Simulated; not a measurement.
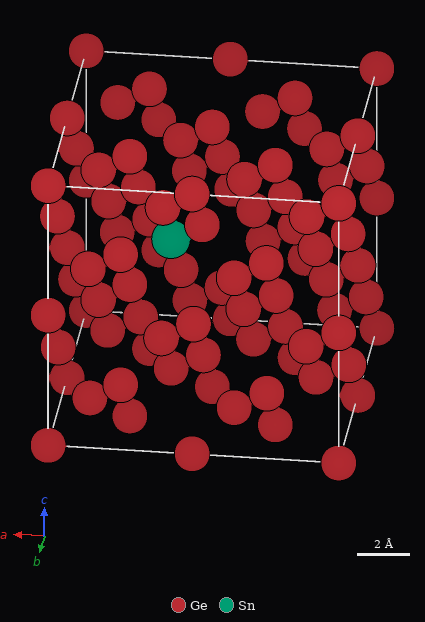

The starting structure (spheres-only view of the cell of the calculation, seen at an oblique angle). An atom can appear more than once, as a periodic image.

**Run report: Ge62Sn, geometry relaxation (part 1 of 2)**

System: Ge62Sn (defect cell, 63 atoms in the cell).
Method: DFT, PBEsol, PAW, plane waves.

Output
```
Pseudopotentials: kind: paw
Functional definition: PBEsol
  exchange = pbesol_x
  correlation = pbesol_c
Crystal: 63 atoms, lattice volume = 1462.593 Å³
Basis set: ecut = 420 eV, 28425 PW (Γ), exchange–correlation on 160×160×160 points (8 copies of the dense FFT grid, shifted against one another)
Bands: 530, of which v1, the nominal top of the filled ones, is band 441 counted from 1 (440 counted from 0)
Symmetry: 1 space group operations
k-points: 1
Non-local potential: Ge, projectors of the file, l = 0: 2, l = 1: 2, l = 2: 3, l = 3: 1
Non-local potential: Sn, projectors of the file, l = 0: 2, l = 1: 2, l = 2: 2, l = 3: 2
PAW form: soft (Blöchl's): semilocal exchange-correlation on the pseudo side does not see the compensation charge
PAW frozen core: Ge, regenerated for the run's functional, and the local potential with it (the file was generated under x = pbe(κ = 0.804, μ = 0.2195149727645171), c = pbe(β = 0.06672455060314922))
PAW frozen core: Sn, regenerated for the run's functional, and the local potential with it (the file was generated under x = pbe(κ = 0.804, μ = 0.2195149727645171), c = pbe(β = 0.06672455060314922))
PAW one-centre angular grid: Ge, 590 points (default); XC on 64 Gauss nodes
PAW one-centre angular grid: Sn, 590 points (default); XC on 64 Gauss nodes
Initial density: superposition of atomic densities (neutral atoms: chi_scale 0, normalization atom), corrected by the library's trained network
Initial wavefunctions: pseudopotential atomic-orbital guess
Functional: x = pbesol(κ = 0.804, μ = 0.12345679012345678), c = pbesol(β = 0.046)
SCF iter   1: F=—  HF=-269663.049162 eV  |F-HF|=—  |Δ(HF+E_count)|=         —  Δρ=5.35e-3  dr2=1.38e0  ethr=1.77e-3  ⟨swp⟩=6.0  Hψ=1888  notcnv=0  defer=1
preconditioner: auto → Resta (q_TF=auto, 2.508 Å⁻¹)  ε∞=2.7  [insulator: Δε(μ)=0.630 eV  Ē_g=22.223 eV  σ=0.010 eV  W_gap=1.00  n_scr=388 (ndim 8)  ℏωp=28.8 eV  f_vac=0.073  D(μ)=0.00/eV (n_scr^D=0)  ε∞_Penn≈2.7]
SCF iter   2: F=—  HF=-269662.741305 eV  |F-HF|=—  |Δ(HF+E_count)|=   3.08e-1  Δρ=2.70e-3  dr2=2.39e-1  ethr=1.56e-4  ⟨swp⟩=2.0  Hψ=624  notcnv=0  defer=82
SCF iter   3: F=—  HF=-269662.713126 eV  |F-HF|=—  |Δ(HF+E_count)|=   2.82e-2  Δρ=1.44e-3  dr2=8.58e-2  ethr=2.71e-5  ⟨swp⟩=2.0  Hψ=586  notcnv=0  defer=82
SCF iter   4: F=—  HF=-269662.706870 eV  |F-HF|=—  |Δ(HF+E_count)|=   6.26e-3  Δρ=5.96e-4  dr2=1.84e-2  ethr=9.73e-6  ⟨swp⟩=2.0  Hψ=586  notcnv=0  defer=82
SCF iter   5: F=—  HF=-269662.705688 eV  |F-HF|=—  |Δ(HF+E_count)|=   1.18e-3  Δρ=2.63e-4  dr2=4.51e-3  ethr=2.09e-6  ⟨swp⟩=2.0  Hψ=565  notcnv=0  defer=82
SCF iter   6: F=—  HF=-269662.705701 eV  |F-HF|=—  |Δ(HF+E_count)|=   1.34e-5  Δρ=1.12e-4  dr2=4.76e-4  ethr=5.11e-7  ⟨swp⟩=2.0  Hψ=543  notcnv=0  defer=82
SCF iter   7: F=—  HF=-269662.705821 eV  |F-HF|=—  |Δ(HF+E_count)|=   1.20e-4  Δρ=5.11e-5  dr2=5.58e-5  ethr=5.40e-8  ⟨swp⟩=2.0  Hψ=543  notcnv=0  defer=82
SCF iter   8: F=-269662.705852 eV  HF=-269662.705860 eV  |F-HF|=8.35e-6  |Δ(HF+E_count)|=   3.85e-5  Δρ=2.19e-5  dr2=2.00e-5  ethr=2.55e-9  ⟨swp⟩=17.0  Hψ=5865  notcnv=0
SCF 1 converged in 8 iterations: F = -269662.705852 eV  dr2 = 2.00e-5
  greatest PAW one-centre occupation: 0.998 electrons in one spin orbital (limit 2), on the Ge atom at site 21 (counted from 0), in its partial waves of l = 2
relax step   1: F+E_penalty+E_count = -269662.70585163 eV  Δ(F+E_penalty+E_count) = +0.000e0 eV  max|allowed force component| = 1.837e0 eV/Å  Δτ_max = 0.0000 Å  (8 SCF iters, dr2 threshold 2.25e-5 eV, accepted)
Initial density: handed on by an earlier stage of this run
Initial wavefunctions: those handed on with the density
iter 1 solved again at ethr=8.88e-6 eV; its pass at ethr=3.10e-3 eV (dr2=7.83e-2 eV) is discarded
SCF iter   1: F=—  HF=-269663.670174 eV  |F-HF|=—  |Δ(HF+E_count)|=         —  Δρ=2.39e-3  dr2=7.85e-2  ethr=8.88e-6  ⟨swp⟩=2.0  Hψ=1627  notcnv=0  defer=82
preconditioner: auto → Resta (q_TF=auto, 2.508 Å⁻¹)  ε∞=2.7  [insulator: Δε(μ)=0.338 eV  Ē_g=22.273 eV  σ=0.010 eV  W_gap=1.00  n_scr=388 (ndim 8)  ℏωp=28.8 eV  f_vac=0.055  D(μ)=0.00/eV (n_scr^D=0)  ε∞_Penn≈2.7]
SCF iter   2: F=—  HF=-269663.659205 eV  |F-HF|=—  |Δ(HF+E_count)|=   1.10e-2  Δρ=1.19e-3  dr2=1.87e-2  ethr=8.88e-6  ⟨swp⟩=3.0  Hψ=593  notcnv=0  defer=82
SCF iter   3: F=—  HF=-269663.658690 eV  |F-HF|=—  |Δ(HF+E_count)|=   5.15e-4  Δρ=6.03e-4  dr2=1.09e-2  ethr=2.12e-6  ⟨swp⟩=3.0  Hψ=586  notcnv=0  defer=82
SCF iter   4: F=—  HF=-269663.657883 eV  |F-HF|=—  |Δ(HF+E_count)|=   8.07e-4  Δρ=1.93e-4  dr2=8.19e-4  ethr=1.24e-6  ⟨swp⟩=2.0  Hψ=664  notcnv=0  defer=82
SCF iter   5: F=—  HF=-269663.657865 eV  |F-HF|=—  |Δ(HF+E_count)|=   1.77e-5  Δρ=5.46e-5  dr2=1.07e-4  ethr=9.29e-8  ⟨swp⟩=2.0  Hψ=575  notcnv=0  defer=82
SCF iter   6: F=-269663.657842 eV  HF=-269663.657861 eV  |F-HF|=1.91e-5  |Δ(HF+E_count)|=   4.37e-6  Δρ=2.16e-5  dr2=2.63e-5  ethr=1.13e-8  ⟨swp⟩=16.0  Hψ=5155  notcnv=0
SCF 2 converged in 6 iterations: F = -269663.657842 eV  dr2 = 2.63e-5
  greatest PAW one-centre occupation: 0.998 electrons in one spin orbital (limit 2), on the Ge atom at site 58 (counted from 0), in its partial waves of l = 2
relax step   2: F+E_penalty+E_count = -269663.65784156 eV  Δ(F+E_penalty+E_count) = -9.520e-1 eV  max|allowed force component| = 1.024e0 eV/Å  Δτ_max = 0.1948 Å  (6 SCF iters, dr2 threshold 1.00e-4 eV, accepted)
SCF iter   1: F=—  HF=-269664.023820 eV  |F-HF|=—  |Δ(HF+E_count)|=         —  Δρ=2.22e-3  dr2=7.16e-2  ethr=9.09e-5  ⟨swp⟩=6.0  Hψ=1040  notcnv=0  defer=82
preconditioner: auto → Resta (q_TF=auto, 2.508 Å⁻¹)  ε∞=2.7  [insulator: Δε(μ)=0.481 eV  Ē_g=22.260 eV  σ=0.010 eV  W_gap=1.00  n_scr=388 (ndim 8)  ℏωp=28.8 eV  f_vac=0.054  D(μ)=0.00/eV (n_scr^D=0)  ε∞_Penn≈2.7]
relax step   3: F+E_penalty+E_count = -269664.01256258 eV  Δ(F+E_penalty+E_count) = -3.547e-1 eV  max|allowed force component| = 8.972e-1 eV/Å  Δτ_max = 0.2000 Å  (6 SCF iters, dr2 threshold 6.55e-5 eV, accepted)
preconditioner: auto → Resta (q_TF=auto, 2.508 Å⁻¹)  ε∞=2.7  [insulator: Δε(μ)=0.552 eV  Ē_g=22.250 eV  σ=0.010 eV  W_gap=1.00  n_scr=388 (ndim 8)  ℏωp=28.8 eV  f_vac=0.054  D(μ)=0.00/eV (n_scr^D=0)  ε∞_Penn≈2.7]
relax step   4: F+E_penalty+E_count = -269664.32152766 eV  Δ(F+E_penalty+E_count) = -3.090e-1 eV  max|allowed force component| = 4.461e-1 eV/Å  Δτ_max = 0.1948 Å  (6 SCF iters, dr2 threshold 1.00e-4 eV, accepted)
preconditioner: auto → Resta (q_TF=auto, 2.508 Å⁻¹)  ε∞=2.7  [insulator: Δε(μ)=0.522 eV  Ē_g=22.239 eV  σ=0.010 eV  W_gap=1.00  n_scr=388 (ndim 8)  ℏωp=28.8 eV  f_vac=0.055  D(μ)=0.00/eV (n_scr^D=0)  ε∞_Penn≈2.7]
relax step   5: F+E_penalty+E_count = -269664.50861042 eV  Δ(F+E_penalty+E_count) = -1.871e-1 eV  max|allowed force component| = 2.127e-1 eV/Å  Δτ_max = 0.1975 Å  (6 SCF iters, dr2 threshold 4.92e-5 eV, accepted)
preconditioner: auto → Resta (q_TF=auto, 2.508 Å⁻¹)  ε∞=2.7  [insulator: Δε(μ)=0.505 eV  Ē_g=22.234 eV  σ=0.010 eV  W_gap=1.00  n_scr=388 (ndim 8)  ℏωp=28.8 eV  f_vac=0.054  D(μ)=0.00/eV (n_scr^D=0)  ε∞_Penn≈2.7]
relax step   6: F+E_penalty+E_count = -269664.57195232 eV  Δ(F+E_penalty+E_count) = -6.334e-2 eV  max|allowed force component| = 1.095e-1 eV/Å  Δτ_max = 0.1807 Å  (7 SCF iters, dr2 threshold 1.03e-5 eV, accepted)
preconditioner: auto → Resta (q_TF=auto, 2.508 Å⁻¹)  ε∞=2.7  [insulator: Δε(μ)=0.509 eV  Ē_g=22.237 eV  σ=0.010 eV  W_gap=1.00  n_scr=388 (ndim 8)  ℏωp=28.8 eV  f_vac=0.053  D(μ)=0.00/eV (n_scr^D=0)  ε∞_Penn≈2.7]
SCF iter   8: F=-269664.579448 eV  HF=-269664.579448 eV  |F-HF|=7.53e-8  |Δ(HF+E_count)|=   2.97e-7  Δρ=4.24e-6  dr2=2.57e-7  ethr=3.09e-10  ⟨swp⟩=18.0  Hψ=4994  notcnv=0
SCF 7 converged in 8 iterations: F = -269664.579448 eV  dr2 = 2.57e-7
  greatest PAW one-centre occupation: 0.998 electrons in one spin orbital (limit 2), on the Ge atom at site 40 (counted from 0), in its partial waves of l = 2
relax step   7: F+E_penalty+E_count = -269664.57944807 eV  Δ(F+E_penalty+E_count) = -7.496e-3 eV  max|allowed force component| = 1.819e-1 eV/Å  Δτ_max = 0.2000 Å  (8 SCF iters, dr2 threshold 2.72e-6 eV, accepted)
SCF iter   1: F=—  HF=-269664.600727 eV  |F-HF|=—  |Δ(HF+E_count)|=         —  Δρ=1.27e-3  dr2=1.99e-2  ethr=3.21e-5  ⟨swp⟩=5.0  Hψ=837  notcnv=0  defer=82
preconditioner: auto → Resta (q_TF=auto, 2.508 Å⁻¹)  ε∞=2.7  [insulator: Δε(μ)=0.512 eV  Ē_g=22.243 eV  σ=0.010 eV  W_gap=1.00  n_scr=388 (ndim 8)  ℏωp=28.8 eV  f_vac=0.053  D(μ)=0.00/eV (n_scr^D=0)  ε∞_Penn≈2.7]
SCF iter   2: F=—  HF=-269664.597569 eV  |F-HF|=—  |Δ(HF+E_count)|=   3.16e-3  Δρ=6.47e-4  dr2=6.07e-3  ethr=2.25e-6  ⟨swp⟩=2.0  Hψ=712  notcnv=0  defer=82
SCF iter   3: F=—  HF=-269664.598896 eV  |F-HF|=—  |Δ(HF+E_count)|=   1.33e-3  Δρ=3.58e-4  dr2=3.06e-3  ethr=6.88e-7  ⟨swp⟩=2.0  Hψ=585  notcnv=0  defer=82
SCF iter   4: F=—  HF=-269664.598583 eV  |F-HF|=—  |Δ(HF+E_count)|=   3.13e-4  Δρ=6.62e-5  dr2=1.69e-4  ethr=3.47e-7  ⟨swp⟩=2.0  Hψ=523  notcnv=0  defer=82
SCF iter   5: F=—  HF=-269664.598567 eV  |F-HF|=—  |Δ(HF+E_count)|=   1.58e-5  Δρ=2.26e-5  dr2=1.37e-5  ethr=1.92e-8  ⟨swp⟩=2.0  Hψ=543  notcnv=0  defer=82
SCF iter   6: F=-269664.598566 eV  HF=-269664.598567 eV  |F-HF|=1.30e-6  |Δ(HF+E_count)|=   3.99e-7  Δρ=1.07e-5  dr2=2.67e-6  ethr=9.94e-10  ⟨swp⟩=16.0  Hψ=5051  notcnv=0
SCF 8 converged in 6 iterations: F = -269664.598566 eV  dr2 = 2.67e-6
relax step   8: F+E_penalty+E_count = -269664.59856568 eV  Δ(F+E_penalty+E_count) = -1.912e-2 eV  max|allowed force component| = 3.175e-2 eV/Å  Δτ_max = 0.1042 Å  (6 SCF iters, dr2 threshold 8.77e-6 eV, accepted)
SCF iter   1: F=—  HF=-269664.598274 eV  |F-HF|=—  |Δ(HF+E_count)|=         —  Δρ=3.30e-4  dr2=7.07e-4  ethr=1.07e-6  ⟨swp⟩=3.0  Hψ=761  notcnv=0  defer=82
preconditioner: auto → Resta (q_TF=auto, 2.508 Å⁻¹)  ε∞=2.7  [insulator: Δε(μ)=0.515 eV  Ē_g=22.238 eV  σ=0.010 eV  W_gap=1.00  n_scr=388 (ndim 8)  ℏωp=28.8 eV  f_vac=0.053  D(μ)=0.00/eV (n_scr^D=0)  ε∞_Penn≈2.7]
SCF iter   2: F=—  HF=-269664.598202 eV  |F-HF|=—  |Δ(HF+E_count)|=   7.20e-5  Δρ=1.75e-4  dr2=1.90e-4  ethr=8.01e-8  ⟨swp⟩=1.0  Hψ=610  notcnv=0  defer=82
SCF iter   3: F=—  HF=-269664.598220 eV  |F-HF|=—  |Δ(HF+E_count)|=   1.78e-5  Δρ=3.64e-5  dr2=1.68e-4  ethr=2.16e-8  ⟨swp⟩=2.0  Hψ=576  notcnv=0  defer=82
SCF iter   4: F=—  HF=-269664.598178 eV  |F-HF|=—  |Δ(HF+E_count)|=   4.17e-5  Δρ=1.02e-5  dr2=5.27e-6  ethr=1.90e-8  ⟨swp⟩=2.0  Hψ=527  notcnv=0  defer=82
SCF iter   5: F=—  HF=-269664.599885 eV  |F-HF|=—  |Δ(HF+E_count)|=   1.71e-3  Δρ=4.48e-6  dr2=3.24e-7  ethr=5.98e-10  ⟨swp⟩=2.0  Hψ=543  notcnv=0  defer=82
SCF iter   6: F=—  HF=-269664.599885 eV  |F-HF|=—  |Δ(HF+E_count)|=   3.37e-8  Δρ=1.89e-6  dr2=1.28e-7  ethr=1.13e-11  ⟨swp⟩=16.0  Hψ=4738  notcnv=0
SCF iter   7: F=-269664.599885 eV  HF=-269664.599885 eV  |F-HF|=1.54e-8  |Δ(HF+E_count)|=   3.43e-9  Δρ=7.97e-7  dr2=2.77e-8  ethr=1.13e-11  ⟨swp⟩=10.0  Hψ=3148  notcnv=0
SCF 9 converged in 7 iterations: F = -269664.599885 eV  dr2 = 2.77e-8
relax step   9: F+E_penalty+E_count = -269664.59988532 eV  Δ(F+E_penalty+E_count) = -1.320e-3 eV  max|allowed force component| = 1.443e-2 eV/Å  Δτ_max = 0.0097 Å  (7 SCF iters, accepted)
```

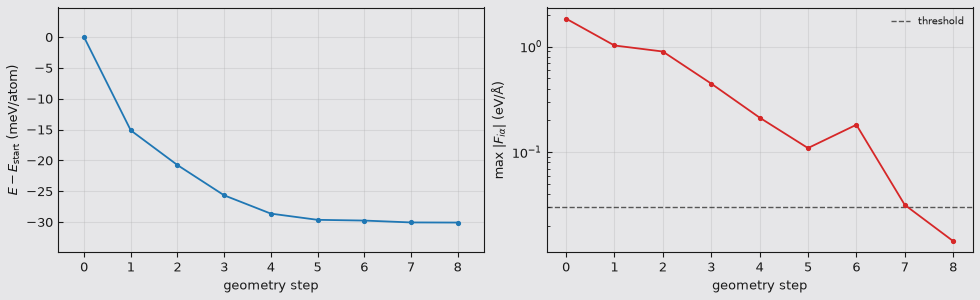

Progress of the relaxation, step by step (the first geometry is step 0 here and step 1 in the log).

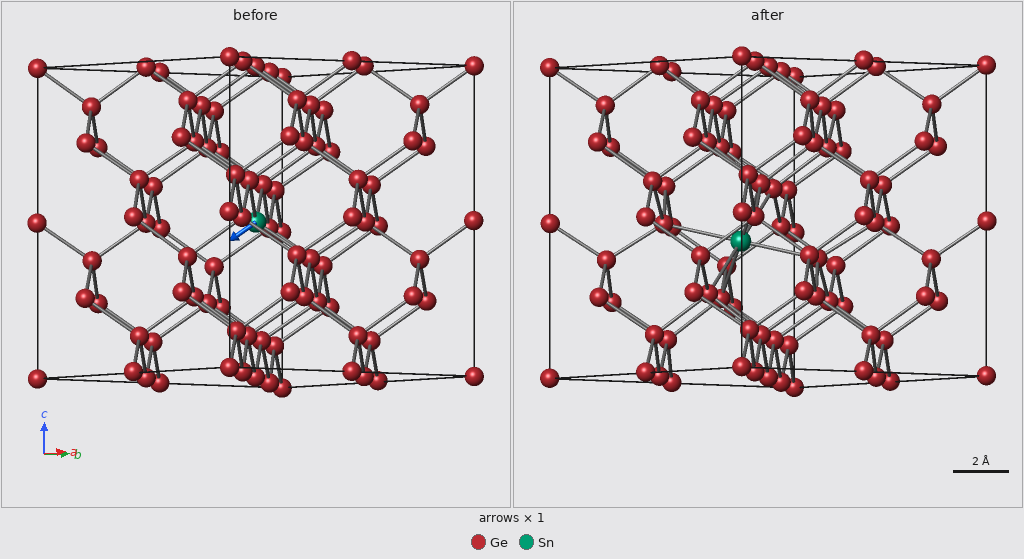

Before (left) and after (right) the relaxation, at one scale (ball-and-stick view of the cell of the calculation (origin shifted), seen at an oblique angle). The blue arrows give the displacements, at true length. The largest move is that of Sn63, 1.21 Å. By element the largest moves are Sn 1.21 Å, Ge 0.23 Å. The cell stays as it was. Among the contacts that change: Ge24–Sn63 4.042 → 2.906 Å, Ge41–Sn63 4.033 → 2.906 Å, Ge59–Sn63 4.003 → 2.904 Å, Ge22–Sn63 2.416 → 2.903 Å. New bonds form: Ge24–Sn63 (4.04 → 2.91 Å), Ge41–Sn63 (4.03 → 2.91 Å), Ge59–Sn63 (4.00 → 2.90 Å). Among the angles that change: Ge22–Sn63–Ge54 108.9° → 80.2°, Ge22–Sn63–Ge38 108.2° → 80.3°, Ge46–Ge38–Sn63 107.8° → 135.5°. Over 8 geometry steps the energy falls by 30.1 meV per atom. The largest force component goes from 1.8 to 0.014 eV/Å. (Atoms are counted from 1 in the order of the input.)

```
SCF converged after 7 iterations
Free energy (F): -269664.599885 eV
Harris-Foulkes:  -269664.599885 eV  (|F-HF|=1.54e-8)
Internal energy: -269664.599885 eV  (E = F + TS)
E sigma→0 (E₀):  -269664.599885 eV
Fermi energy:    7.959567 eV
--- Per-component energies (eV) ---
  E_band       = -9688.279971
  E_kinetic    = 7083.724011
  E_local      = -154994.560676  (includes V_loc(G=0)·N_el)
  E_nonlocal   = 25999.103010
  E_hartree    = 68033.630343
  E_xc         = -5020.122797
  E_vxc        = -4100.106561  (∫ρ·V_xc dr)
  E_paw        = -126750.747104  (= ΣΔE_a)
  E_vpaw       = -19743.723163  (= ΣTr[D̂ρ^β])
  E_aug_tail   = 0.022708  (compensation charges beyond the density's cutoff)
  E_ewald      = -84072.846266
  E_core_change = 57.196886  (= ΣΔE_core)
  E_smearing   = -0.000000  (= −TS)
  E_closure    = -0.000000  (closes the sum)
  Σ components = -269664.599885   (vs F -269664.599885, Δ=0.00e0)
--- Forces (eV/Å), atoms counted from 1 ---
  atom   1  Ge    -0.00942257     0.00210366    -0.00625266
  atom   2  Ge    -0.00651845    -0.00165912    -0.00184907
  atom   3  Ge    -0.01122565     0.00356709    -0.01041138
  atom   4  Ge    -0.00697747     0.00254878    -0.00395176
  atom   5  Ge    -0.00946795     0.00290624     0.00186047
  atom   6  Ge    -0.00358374    -0.00244480    -0.00093692
  atom   7  Ge    -0.00366605     0.00131903    -0.00427661
  atom   8  Ge     0.00454832     0.00811726     0.00553570
  atom   9  Ge    -0.00585600    -0.00441240     0.00670720
  atom  10  Ge    -0.01350949     0.01442734    -0.01288996
  atom  11  Ge     0.00140352     0.00294563    -0.00119416
  atom  12  Ge     0.00487158     0.00159495    -0.00124113
  atom  13  Ge     0.00108169     0.00352447     0.00417592
  atom  14  Ge    -0.00054512     0.00116454     0.00188229
  atom  15  Ge     0.00029677    -0.00622317    -0.00402263
  atom  16  Ge     0.00746257     0.00605616     0.00039188
  atom  17  Ge     0.00387216    -0.00496489    -0.00079885
  atom  18  Ge     0.00247915    -0.00206127    -0.00431205
  atom  19  Ge    -0.00230243     0.00255679     0.00321428
  atom  20  Ge     0.00058178    -0.00446795    -0.00446410
  atom  21  Ge    -0.00676680    -0.00246403    -0.00370381
  atom  22  Ge     0.00367127    -0.00506062     0.00061230
  atom  23  Ge     0.00146866    -0.00064015    -0.00151378
  atom  24  Ge     0.00762374    -0.00041259    -0.00145196
  atom  25  Ge     0.00674981    -0.00159808     0.00535099
  atom  26  Ge    -0.00083784    -0.00256718     0.00628265
  atom  27  Ge     0.00364335    -0.00134622     0.00013274
  atom  28  Ge     0.00483055     0.00258195     0.00046263
  atom  29  Ge     0.01244685    -0.00309830     0.00093480
  atom  30  Ge     0.00685318     0.00599997    -0.00185090
  atom  31  Ge    -0.00245175    -0.00530494    -0.00411058
  atom  32  Ge     0.00840156     0.00001257    -0.00606573
  atom  33  Ge     0.01256523    -0.01058396     0.00661536
  atom  34  Ge    -0.00191322    -0.00623463    -0.00465743
  atom  35  Ge    -0.00749079     0.00412347     0.00054937
  atom  36  Ge    -0.00023407    -0.00156836    -0.00310814
  atom  37  Ge     0.00086149    -0.00080381     0.00116240
  atom  38  Ge    -0.00050568     0.00083930     0.00063104
  atom  39  Ge    -0.00173394     0.00322681     0.00018541
  atom  40  Ge    -0.00169217     0.00521411    -0.00133438
  atom  41  Ge     0.00553352     0.00332607     0.00555052
  atom  42  Ge     0.00424106     0.00661294     0.00416364
  atom  43  Ge     0.00056391     0.00367097     0.00306098
  atom  44  Ge    -0.00021528     0.00189123     0.00434905
  atom  45  Ge     0.00172379    -0.00057340    -0.00116886
  atom  46  Ge     0.01397746    -0.00410256     0.00831027
  atom  47  Ge    -0.00528319    -0.00495143    -0.00594672
  atom  48  Ge     0.00147040    -0.00364614    -0.00292811
  atom  49  Ge    -0.00384452    -0.00598708     0.00989123
  atom  50  Ge    -0.00711702    -0.00694023    -0.00035836
  atom  51  Ge     0.00281910    -0.00178106     0.00141995
  atom  52  Ge    -0.00209835     0.00162552     0.00049567
  atom  53  Ge    -0.00585207    -0.00282103    -0.00406641
  atom  54  Ge     0.00134573    -0.00250790    -0.00210867
```

Run time: the PBEsol relaxation behind this (63 atoms in its input) took 18 s (wall time) on one NVIDIA H100 GPU, with 4 threads of AMD EPYC 7R13. Command: `dft run in.yaml --threads 4 --pin off --max-ram 42750MiB --runs-dir r --events-out ev --progress --plain --backend cuda --devices 0, --max-vram 37GiB`. The host was shared, and the program was a development build.
